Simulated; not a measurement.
# 3-layer 2H-WSSe (2H stacking) in a perpendicular field

Aim: how the 3-layer 2H-WSSe (2H stacking) screens a field along its normal, and what the field does to its bands. A positive field points along +c.

Main program and level: unnamed code; plane-wave DFT, PBE-D3(BJ), built-in PAW.

## 1. The starting structure

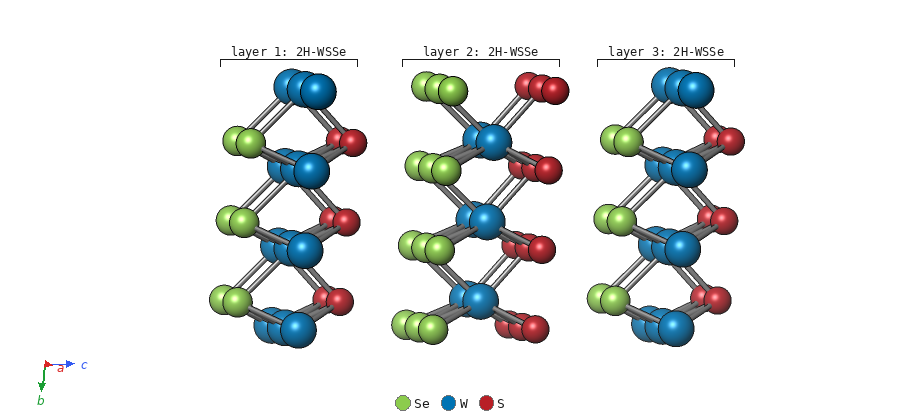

The starting structure, seen from the side, with the c axis across the page (selenium green, tungsten blue, sulfur red). 2×3×1 cells are drawn. Bonds to atoms that aren't drawn are left out. Some periodic images of atoms are drawn too.

The cell holds 9 atoms: 3 Se, 3 W and 3 S. Its edges and angles: a = 3.250 Å, b = 3.250 Å, c = 64.814 Å, α = 90.0°, β = 90.0°, γ = 120.0°. Regions: layer 1: 2H-WSSe, 3 atoms (1 Se, 1 W and 1 S); layer 2: 2H-WSSe, 3 atoms (1 Se, 1 W and 1 S); layer 3: 2H-WSSe, 3 atoms (1 Se, 1 W and 1 S). Vacuum lies along c.

Coordinates:

```cif
data_structure
_symmetry_space_group_name_H-M 'P 1'
_symmetry_Int_Tables_number 1
_cell_length_a 3.2500
_cell_length_b 3.2500
_cell_length_c 64.8144
_cell_angle_alpha 90.000
_cell_angle_beta 90.000
_cell_angle_gamma 120.000
_cell_volume 592.88
loop_
_atom_site_label
_atom_site_type_symbol
_atom_site_fract_x
_atom_site_fract_y
_atom_site_fract_z
_atom_site_occupancy
Se1 Se 0.33333 0.66667 0.36952 1
W2 W 0.00000 0.00000 0.39900 1
S3 S 0.33333 0.66667 0.42513 1
Se4 Se 0.00000 0.00000 0.47219 1
W5 W 0.33333 0.66667 0.50167 1
S6 S 0.00000 0.00000 0.52781 1
Se7 Se 0.33333 0.66667 0.57487 1
W8 W 0.00000 0.00000 0.60435 1
S9 S 0.33333 0.66667 0.63048 1
```

## 2. Relaxation

The starting cell is a guess, so the in-plane lattice and the atoms are relaxed first, with the slab cut off from its images along the normal.

input.yaml

```yaml
crystal:
  lattice:
    - [3.25, 0.0, 0.0]
    - [-1.625, 2.8145825623, 0.0]
    - [0.0, 0.0, 64.8144384241]
  atoms:
    - { symbol: Se, position: [0.3333333333, 0.6666666667, 0.3695164316] }
    - { symbol: W, position: [0.0, 0.0, 0.3989962817] }
    - { symbol: S, position: [0.3333333333, 0.6666666667, 0.4251338664] }
    - { symbol: Se, position: [0.0, 0.0, 0.4721912825] }
    - { symbol: W, position: [0.3333333333, 0.6666666667, 0.5016711327] }
    - { symbol: S, position: [0.0, 0.0, 0.5278087175] }
    - { symbol: Se, position: [0.3333333333, 0.6666666667, 0.5748661336] }
    - { symbol: W, position: [0.0, 0.0, 0.6043459838] }
    - { symbol: S, position: [0.3333333333, 0.6666666667, 0.6304835684] }
  periodic: [true, true, false]
kpoints:
  mp_grid: { grid: [12, 12, 1] }
hamiltonian:
  xc: pbe
  dispersion: d3bj
scf:
  occupations: { method: fermi_dirac, width: 0.05 }
  convergence: { dr2_threshold: 1.0e-09 }
relax:
  f_tol: 0.004
  max_steps: 90
  cell: {}
output:
  write_potential: true
  write_density: true
  volumetric_format: npy
```

Launch:

```bash
dft run input.yaml --threads 4 --pin off --max-ram 6144MiB --backend cpu --events-out ev --progress --plain --runs-dir out
```

Numbers of over 12 decimals in the logs are rounded to 6 here.

Output:

```text
Warning: relax.cell: scf.convergence.dr2_threshold = 1e-9 eV is looser than the 1.24242981406e-10 eV advised for a relaxation that steers and ends on the stress (1e-10 eV for each atom of the cell: 9, times the square of relax.cell.stress_2d_tol = 0.05 N/m over 26.9 Å (the atoms' height at the walk's start and 5 Å past either face), 1.858e-2 GPa, over a crystal's default 0.05). What an SCF threshold leaves in a stress goes as its square root, and in the free energy as the threshold itself, and one threshold admits the most on a small cell: [figures from the program's tests cut] Set scf.convergence.dr2_threshold to 1.24242981406e-10 eV or tighter. [rest of the remark cut]
Engine: dft, x86_64-unknown-linux-gnu
Pseudopotentials: kind: paw
Pseudopotential: Se, paw, valence charge 16, recommended cutoff 420 eV (normal), Se.paw
Pseudopotential: W, paw, valence charge 14, recommended cutoff 420 eV (normal), W.paw
Pseudopotential: S, paw, valence charge 6, recommended cutoff 420 eV (normal), S.paw
Functional definition: PBE
  parameter kappa = 0.804
  parameter beta = 0.066725
  exchange = pbe_x(kappa = kappa, mu = beta*pi^2/3)
  correlation = pbe_c(beta = beta)
Crystal: 9 atoms, lattice volume = 592.883 Å³
Basis set: ecut = 420 eV, 11809 PW (Γ), exchange–correlation on 48×48×900 points (8 copies of the dense FFT grid, shifted against one another)
Bands: 65, of which v1, the nominal top of the filled ones, is band 54 counted from 1 (53 counted from 0)
Symmetry: 6 space group operations
Space group: P3m1 (ITA 156), of the structure as read, at distance tolerance 8.4e-5 Å
k-points: 19 of 144 (time reversal used)
Non-local potential: Se, projectors of the file, l = 0: 2, l = 1: 2, l = 2: 3, l = 3: 1
Non-local potential: W, projectors of the file, l = 0: 3, l = 1: 2, l = 2: 2, l = 3: 1
Non-local potential: S, projectors of the file, l = 0: 2, l = 1: 2, l = 2: 2
PAW form: soft (Blöchl's): semilocal exchange-correlation on the pseudo side does not see the compensation charge
PAW one-centre angular grid: Se, 590 points (default); XC on 64 Gauss nodes
PAW one-centre angular grid: W, 590 points (default); XC on 64 Gauss nodes
PAW one-centre angular grid: S, 110 points (default); XC on 64 Gauss nodes
Initial density: superposition of atomic densities (neutral atoms: chi_scale 0, normalization atom), corrected by the library's trained network
Initial wavefunctions: pseudopotential atomic-orbital guess
Functional: x = pbe(κ = 0.804, μ = 0.219515), c = pbe(β = 0.066725)
SCF iter   1: F=—  HF=-50275.962345 eV  |F-HF|=—  |Δ(HF+E_count)|=         —  Δρ=3.30e-3  dr2=2.61e-1  ethr=1.77e-3  ⟨swp⟩=11.1  Hψ=6530  notcnv=0
preconditioner: auto → Resta (q_TF=auto, 2.054 Å⁻¹)  ε∞=3.1  [insulator: Δε(μ)=0.520 eV  Ē_g=7.659 eV  σ=0.050 eV  W_gap=0.99  n_scr=42 (ndim 8)  ℏωp=11.2 eV  f_vac=0.684  D(μ)=0.01/eV (n_scr^D=0)  ε∞_Penn≈3.1  vacuum switching on, ρ_ref=4.3e-3 e/Å³]
SCF iter   2: F=—  HF=-50275.984697 eV  |F-HF|=—  |Δ(HF+E_count)|=   2.24e-2  Δρ=3.02e-3  dr2=5.35e-1  ethr=2.42e-4  ⟨swp⟩=4.2  Hψ=2421  notcnv=0  defer=57
SCF iter   3: F=—  HF=-50275.950110 eV  |F-HF|=—  |Δ(HF+E_count)|=   3.46e-2  Δρ=1.49e-3  dr2=1.21e-2  ethr=2.42e-4  ⟨swp⟩=3.9  Hψ=2249  notcnv=0  defer=49
SCF iter   4: F=—  HF=-50275.955429 eV  |F-HF|=—  |Δ(HF+E_count)|=   5.32e-3  Δρ=7.20e-4  dr2=2.19e-2  ethr=1.12e-5  ⟨swp⟩=3.5  Hψ=2686  notcnv=0  defer=34
SCF iter   5: F=—  HF=-50275.955651 eV  |F-HF|=—  |Δ(HF+E_count)|=   2.23e-4  Δρ=3.41e-4  dr2=3.52e-2  ethr=1.12e-5  ⟨swp⟩=2.6  Hψ=1606  notcnv=0  defer=34
SCF iter   6: F=—  HF=-50275.955131 eV  |F-HF|=—  |Δ(HF+E_count)|=   5.20e-4  Δρ=2.54e-4  dr2=5.20e-3  ethr=1.12e-5  ⟨swp⟩=2.7  Hψ=1622  notcnv=0  defer=33
SCF iter   7: F=—  HF=-50275.955102 eV  |F-HF|=—  |Δ(HF+E_count)|=   2.91e-5  Δρ=1.48e-4  dr2=4.01e-3  ethr=4.81e-6  ⟨swp⟩=1.9  Hψ=1646  notcnv=0  defer=30
SCF iter   8: F=—  HF=-50275.954956 eV  |F-HF|=—  |Δ(HF+E_count)|=   1.47e-4  Δρ=5.85e-5  dr2=1.09e-3  ethr=3.72e-6  ⟨swp⟩=1.6  Hψ=1270  notcnv=0  defer=30
SCF iter   9: F=—  HF=-50275.954909 eV  |F-HF|=—  |Δ(HF+E_count)|=   4.64e-5  Δρ=3.01e-5  dr2=7.15e-6  ethr=1.01e-6  ⟨swp⟩=2.1  Hψ=1453  notcnv=0  defer=30
SCF iter  10: F=—  HF=-50275.954675 eV  |F-HF|=—  |Δ(HF+E_count)|=   2.34e-4  Δρ=1.94e-5  dr2=6.86e-5  ethr=6.62e-9  ⟨swp⟩=3.5  Hψ=2757  notcnv=0  defer=30
SCF iter  11: F=—  HF=-50275.954673 eV  |F-HF|=—  |Δ(HF+E_count)|=   2.04e-6  Δρ=1.52e-5  dr2=9.73e-6  ethr=6.62e-9  ⟨swp⟩=2.9  Hψ=1973  notcnv=0  defer=30
SCF iter  12: F=—  HF=-50275.954673 eV  |F-HF|=—  |Δ(HF+E_count)|=   5.82e-7  Δρ=4.22e-6  dr2=9.09e-7  ethr=6.62e-9  ⟨swp⟩=2.6  Hψ=1693  notcnv=0  defer=30
SCF iter  13: F=—  HF=-50275.954673 eV  |F-HF|=—  |Δ(HF+E_count)|=   9.70e-8  Δρ=2.15e-6  dr2=1.70e-7  ethr=8.42e-10  ⟨swp⟩=3.0  Hψ=1906  notcnv=0  defer=30
SCF iter  14: F=—  HF=-50275.954673 eV  |F-HF|=—  |Δ(HF+E_count)|=   2.18e-8  Δρ=1.10e-6  dr2=7.38e-8  ethr=1.57e-10  ⟨swp⟩=2.9  Hψ=1751  notcnv=0  defer=30
SCF iter  15: F=—  HF=-50275.954673 eV  |F-HF|=—  |Δ(HF+E_count)|=   1.20e-8  Δρ=7.12e-7  dr2=1.61e-8  ethr=6.84e-11  ⟨swp⟩=2.6  Hψ=1625  notcnv=0  defer=30
SCF iter  16: F=—  HF=-50275.954673 eV  |F-HF|=—  |Δ(HF+E_count)|=   5.07e-9  Δρ=4.18e-7  dr2=6.31e-9  ethr=1.49e-11  ⟨swp⟩=2.4  Hψ=1816  notcnv=0  defer=30
SCF iter  17: F=—  HF=-50275.954673 eV  |F-HF|=—  |Δ(HF+E_count)|=  6.69e-10  Δρ=2.33e-7  dr2=1.17e-9  ethr=5.84e-12  ⟨swp⟩=2.8  Hψ=1697  notcnv=0  defer=30
SCF iter  18: F=-50275.954673 eV  HF=-50275.954673 eV  |F-HF|=6.98e-10  |Δ(HF+E_count)|=   1.35e-9  Δρ=9.00e-8  dr2=1.46e-10  ethr=1.00e-12  ⟨swp⟩=11.5  Hψ=8822  notcnv=0
SCF 1 converged in 18 iterations: F = -50275.954673 eV  dr2 = 1.46e-10
  Residual-converged pass: ⟨swp⟩=1.1  Hψ=1322  notcnv=0  max |occ|·‖R‖ = 7.0e-9 eV (tolerance 1.0e-8 eV)  dr2=1.46e-10  dr2_onsite=7.93e-13  max |Δocc| = 4.8e-13
  greatest PAW one-centre occupation: 1.000 electrons in one spin orbital (limit 2), on the Se atom at site 6 (counted from 0), in its partial waves of l = 2
relax step   1: F+E_penalty+E_count = -50275.95467271 eV  Δ(F+E_penalty+E_count) = +0.000e0 eV  max|allowed force component| = 2.695e0 eV/Å  Δτ_max = 0.0000 Å  P = -20.223 N/m  Ω = 592.883 Å³  fix = [c, alpha, beta]  reactions: c -0.000 N/m  (18 SCF iters, accepted)
Crystal: 9 atoms, lattice volume = 582.062 Å³
Basis set: ecut = 420 eV, 11569 PW (Γ), exchange–correlation on 48×48×900 points (8 copies of the dense FFT grid, shifted against one another)
Initial density: handed on by an earlier stage of this run
Initial wavefunctions: those handed on with the density
[...]
SCF 3 converged in 18 iterations: F = -50277.548087 eV  dr2 = 7.03e-10
relax step   3: F+E_penalty+E_count = -50277.54808687 eV  Δ(F+E_penalty+E_count) = -8.231e-2 eV  max|allowed force component| = 1.102e-1 eV/Å  Δτ_max = 0.1941 Å  P = -0.277 N/m  Ω = 579.853 Å³  energy of the carried Pulay correction = +5.713e-4 eV  fix = [c, alpha, beta]  reactions: c -0.000 N/m  (18 SCF iters, accepted)
[...]
relax step   4: F+E_penalty+E_count = -50277.57393329 eV  Δ(F+E_penalty+E_count) = -2.585e-2 eV  max|allowed force component| = 7.896e-2 eV/Å  Δτ_max = 0.1921 Å  P = +0.259 N/m  Ω = 580.173 Å³  energy of the carried Pulay correction = +5.571e-4 eV  fix = [c, alpha, beta]  reactions: c +0.000 N/m  (18 SCF iters, accepted)
[...]
relax step   5: F+E_penalty+E_count = -50277.57542675 eV  Δ(F+E_penalty+E_count) = -1.493e-3 eV  max|allowed force component| = 2.351e-2 eV/Å  Δτ_max = 0.0842 Å  P = -0.165 N/m  Ω = 581.266 Å³  energy of the carried Pulay correction = +5.087e-4 eV  fix = [c, alpha, beta]  reactions: c -0.000 N/m  (16 SCF iters, accepted)
[...]
relax step   6: F+E_penalty+E_count = -50277.57563460 eV  Δ(F+E_penalty+E_count) = -2.079e-4 eV  max|allowed force component| = 5.398e-2 eV/Å  Δτ_max = 0.0316 Å  P = +0.196 N/m  Ω = 581.081 Å³  energy of the carried Pulay correction = +5.169e-4 eV  fix = [c, alpha, beta]  reactions: c +0.000 N/m  (15 SCF iters, accepted)
[...]
relax step   7: F+E_penalty+E_count = -50277.57591545 eV  Δ(F+E_penalty+E_count) = -2.809e-4 eV  max|allowed force component| = 2.985e-3 eV/Å  Δτ_max = 0.0037 Å  P = +0.016 N/m  Ω = 580.893 Å³  energy of the carried Pulay correction = +5.252e-4 eV  fix = [c, alpha, beta]  reactions: c +0.000 N/m  (12 SCF iters, accepted)
Initial wavefunctions: pseudopotential atomic-orbital guess (no wavefunctions were taken with the density)
iter 1 solved again at ethr=1.88e-7 eV; its pass at ethr=3.10e-3 eV (dr2=2.03e-4 eV) is discarded
SCF iter   1: F=—  HF=-50277.575496 eV  |F-HF|=—  |Δ(HF+E_count)|=         —  Δρ=1.80e-5  dr2=2.72e-7  ethr=1.88e-7  ⟨swp⟩=6.9  Hψ=13169  notcnv=0
preconditioner: auto → LDOS  [insulator: Δε(μ)=0.386 eV  Ē_g=8.422 eV  σ=0.050 eV  W_gap=0.95  n_scr=42 (ndim 8)  ℏωp=11.3 eV  f_vac=0.703  D(μ)=0.04/eV (n_scr^D=2)  ε∞_Penn≈2.8  β→1.0]
SCF iter   2: F=—  HF=-50277.575298 eV  |F-HF|=—  |Δ(HF+E_count)|=   1.98e-4  Δρ=2.08e-6  dr2=3.02e-8  ethr=2.52e-10  ⟨swp⟩=4.9  Hψ=3930  notcnv=0
SCF iter   3: F=—  HF=-50277.575298 eV  |F-HF|=—  |Δ(HF+E_count)|=   9.38e-9  Δρ=1.57e-6  dr2=6.80e-8  ethr=2.79e-11  ⟨swp⟩=3.3  Hψ=2825  notcnv=0
SCF iter   4: F=—  HF=-50277.575298 eV  |F-HF|=—  |Δ(HF+E_count)|=   8.36e-9  Δρ=9.77e-7  dr2=1.70e-8  ethr=2.79e-11  ⟨swp⟩=3.0  Hψ=2214  notcnv=0
SCF iter   5: F=—  HF=-50277.575298 eV  |F-HF|=—  |Δ(HF+E_count)|=   3.31e-9  Δρ=3.25e-7  dr2=1.46e-9  ethr=1.57e-11  ⟨swp⟩=2.7  Hψ=2203  notcnv=0
SCF iter   6: F=-50277.575298 eV  HF=-50277.575298 eV  |F-HF|=3.64e-10  |Δ(HF+E_count)|=  5.38e-10  Δρ=1.16e-7  dr2=2.77e-10  ethr=1.00e-12  ⟨swp⟩=18.1  Hψ=10960  notcnv=0
SCF 8 converged in 6 iterations: F = -50277.575298 eV  dr2 = 2.77e-10
relax step   8: F+E_penalty+E_count = -50277.57529831 eV  Δ(F+E_penalty+E_count) = +6.171e-4 eV  max|allowed force component| = 2.908e-3 eV/Å  Δτ_max = 0.0000 Å  P = +0.024 N/m  Ω = 580.893 Å³  fix = [c, alpha, beta]  reactions: c +0.000 N/m  stress off target by 2.38e-2 N/m on what of the cell is left free  SCF on the basis re-selected at this cell (its energy is not comparable with the rows above)  (6 SCF iters)
basis re-selected at this cell: Δ(F+E_penalty+E_count) = +6.171e-4 eV, ΔP = +0.008 N/m vs the last step (what re-selecting the basis moved, of the pressure what is left beyond the Pulay correction that the steps carried, after the strain that the cell walked since its last selection, with what the two solves' SCF thresholds leave and, on support functions, any second-order correction that the steps lacked; it is no m [...]
WARN: The output density's exchange-correlation potential varies sharply where the density is thin. Do not read a vacuum level from v_tot or v_xc, or from such a field of the output density. On a cell that repeats whose density bears no net charge and no dipole along the vacuum's axis use v_es (v_loc + v_h of the components); under efield.dipole_correction with no amplitude use v_es + v_field, which holds any externa [...]
SCF converged after 6 iterations
Free energy (F): -50277.575298 eV
Harris-Foulkes:  -50277.575298 eV  (|F-HF|=3.64e-10)
Internal energy: -50277.574730 eV  (E = F + TS)
E sigma→0 (E₀):  -50277.575014 eV
Entropy (-TS):   -0.000568 eV (-0.063 meV/atom)
Fermi energy:    -4.513876 eV
--- Per-component energies (eV) ---
  E_band       = -3427.373954
  E_kinetic    = 2034.933130
  E_local      = -1205943.232195  (includes V_loc(G=0)·N_el)
  E_nonlocal   = -1699.059312
  E_hartree    = 601596.335294
  E_xc         = -1408.597719
  E_vxc        = -1278.492700  (∫ρ·V_xc dr)
  E_paw        = -33222.813819  (= ΣΔE_a)
  E_vpaw       = 265.801836  (= ΣTr[D̂ρ^β])
  E_aug_tail   = -0.001985  (compensation charges beyond the density's cutoff)
  E_ewald      = 588368.549500
  E_disp       = -3.687625  (pairwise vdW)
  E_smearing   = -0.000568  (= −TS)
  E_closure    = 0.000000  (closes the sum)
  Σ components = -50277.575298   (vs F -50277.575298, Δ=0.00e0)
--- Forces (eV/Å), atoms counted from 1 ---
  atom   1  Se     0.00000000     0.00000000     0.00224205
  atom   2  W      0.00000000    -0.00000000     0.00047477
  atom   3  S     -0.00000000     0.00000000    -0.00194204
  atom   4  Se     0.00000000    -0.00000000     0.00216046
  atom   5  W      0.00000000     0.00000000     0.00041618
  atom   6  S      0.00000000     0.00000000    -0.00290747
  atom   7  Se     0.00000000     0.00000000     0.00179695
  atom   8  W      0.00000000    -0.00000000    -0.00026355
  atom   9  S      0.00000000     0.00000000    -0.00197298
  max |Σ_I F_I| component: 4.39e-6 eV/Å
--- 2D stress c σ (N/m, compression-positive) ---
        0.023795      -0.000000      -0.000000
       -0.000000       0.023795      -0.000000
       -0.000000      -0.000000       0.000000
  P = ½ c Tr σ = 0.0238 N/m
--- Band table (eV; the first three rows and the last of 19) ---
  k-point 0: bands = [... 50 lower, -5.9749, -5.7859, -5.2477, -4.6694, -3.0694, -3.0694, -2.8043, -2.8043, ... 7 higher]
  k-point 1: bands = [... 50 lower, -6.1233, -5.7756, -5.3141, -4.8039, -3.2309, -3.1245, -3.0304, -2.7757, ... 7 higher]
  k-point 2: bands = [... 50 lower, -6.3685, -6.1082, -5.6487, -5.1535, -3.7988, -3.2701, -3.2561, -2.8626, ... 7 higher]
  k-point 18: bands = [... 50 lower, -7.1356, -6.0404, -5.4322, -4.7787, -4.1977, -3.5791, -3.1495, -2.9342, ... 7 higher]
  the weakly bound empty levels are not read free of the cell's end (no_gap_told)
--- Relaxed structure (7 steps of the walk, 7 accepted, 1 SCFs on fresh bases) ---
  F+E_penalty+E_count = -50277.57529831 eV   max|allowed force component| = 2.908e-3 eV/Å   (the final SCF, on the basis selected at the relaxed cell)
  cell:  # Å, volume = 580.8931 Å³
    - [3.216969, -2.4447693320748256e-18, 0]
    - [-1.608485, 2.785977, 0]
    - [0, 0, 64.8144384241]
  atoms:
    - { symbol: Se, position: [0.333333, 0.666667, 0.378689] }
    - { symbol: W, position: [-9.180046452059706e-18, -2.17018904013385e-17, 0.405216] }
    - { symbol: S, position: [0.333333, 0.666667, 0.429008] }
    - { symbol: Se, position: [-4.099815267712816e-18, -2.17018904013385e-17, 0.474969] }
    - { symbol: W, position: [0.333333, 0.666667, 0.501467] }
    - { symbol: S, position: [3.776465797564355e-18, -2.1701890401338497e-17, 0.525250] }
    - { symbol: Se, position: [0.333333, 0.666667, 0.571190] }
    - { symbol: W, position: [9.805772592860856e-18, -2.1701890401338494e-17, 0.597703] }
    - { symbol: S, position: [0.333333, 0.666667, 0.621521] }
```

Run time: 2.9 min. Hardware: 4 threads of Intel Xeon Platinum 8488C (Sapphire Rapids), shared host; peak memory 1.6 GiB; 11 min of CPU time.

Relaxation path:

```tsv
step	energy less that of the first step (eV)	largest force component (eV/Å)	volume (Å³)
1	0.0000	2.6954	592.88
2	-1.5111	0.9623	582.06
3	-1.5934	0.1102	579.85
4	-1.6193	0.0790	580.17
5	-1.6208	0.0235	581.27
6	-1.6210	0.0540	581.08
7	-1.6212	0.0030	580.89
8*	-1.6206	0.0029	580.89
```

Relaxation steps marked * repeat the geometry before them on a plane-wave basis chosen anew for their cell, so energy and pressure can jump there.

The run keeps the 6 symmetry operations that it works with, so distortions that break them were not tested.

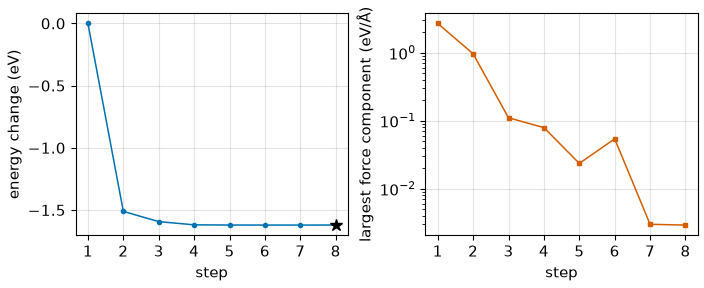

Energy and largest force along the relaxation. Stars mark steps on a basis chosen anew.

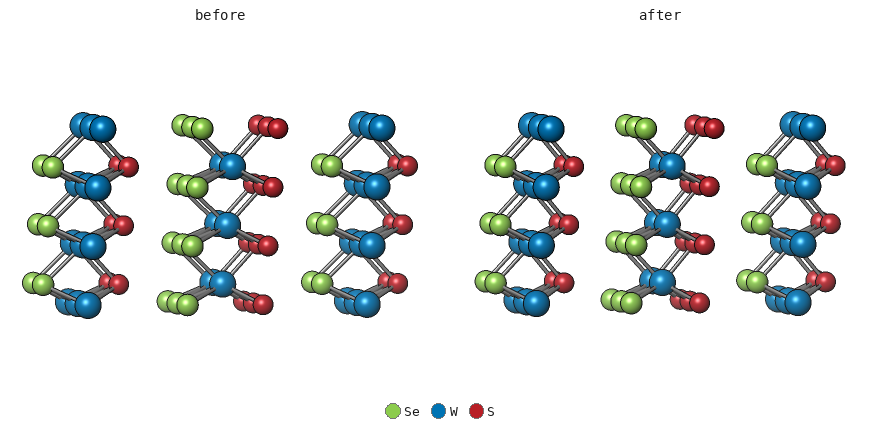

The structure before and after the relaxation, drawn at the same scale. Bonds to atoms that aren't drawn are left out.

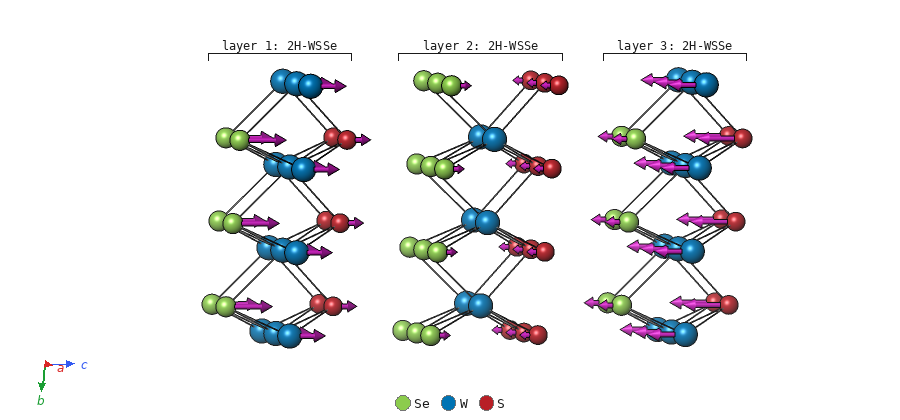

Displacements in the relaxation, exaggerated, measured against the changing cell; the longest in the cell stands for 0.59 Å. Bonds to atoms that aren't drawn are left out. 2×3×1 cells are drawn. Some periodic images of atoms are drawn too.

```tsv
cell as run	before	after	change
a (Å)	3.250	3.217	-1.0 %
b (Å)	3.250	3.217	-1.0 %
```

The atoms that moved most (Å, along periodic axes as changes of fractional coordinates times the final cell, across vacuum about the mean position):

```tsv
atom	dx	dy	dz	length
Se1	0.000	0.000	0.595	0.595
S9	0.000	0.000	-0.581	0.581
W8	0.000	0.000	-0.431	0.431
W2	0.000	0.000	0.403	0.403
S3	0.000	0.000	0.251	0.251
Se7	0.000	0.000	-0.238	0.238
Se4	0.000	0.000	0.180	0.180
S6	0.000	0.000	-0.166	0.166
```

Final coordinates:

```cif
data_structure
_symmetry_space_group_name_H-M 'P 1'
_symmetry_Int_Tables_number 1
_cell_length_a 3.2170
_cell_length_b 3.2170
_cell_length_c 64.8144
_cell_angle_alpha 90.000
_cell_angle_beta 90.000
_cell_angle_gamma 120.000
_cell_volume 580.89
loop_
_atom_site_label
_atom_site_type_symbol
_atom_site_fract_x
_atom_site_fract_y
_atom_site_fract_z
_atom_site_occupancy
Se1 Se 0.33333 0.66667 0.37869 1
W2 W 0.00000 0.00000 0.40522 1
S3 S 0.33333 0.66667 0.42901 1
Se4 Se 0.00000 0.00000 0.47497 1
W5 W 0.33333 0.66667 0.50147 1
S6 S 0.00000 0.00000 0.52525 1
Se7 Se 0.33333 0.66667 0.57119 1
W8 W 0.00000 0.00000 0.59770 1
S9 S 0.33333 0.66667 0.62152 1
```

Numbers from this step:

* energy at zero smearing: -50277.5750 eV

The lattice constant a goes from 3.250 to 3.217 Å.

(Continued in part 2 of 3.)

[Logs are printed without paths, hosts, clocks, repeated set-up lines and the standing remarks that a program may print on its own settings, such as how far it seeks lower states.]

[Hosts, paths, dates, database ids (printed as entryN), source tags and the programs' standing remarks are cut or masked in the printed files.]

[Maps of the electrostatic potential energy from the program leave out the sawtooth potential of an applied field or a dipole correction, so their vacuum need not be flat; planar profiles and work functions include it.]
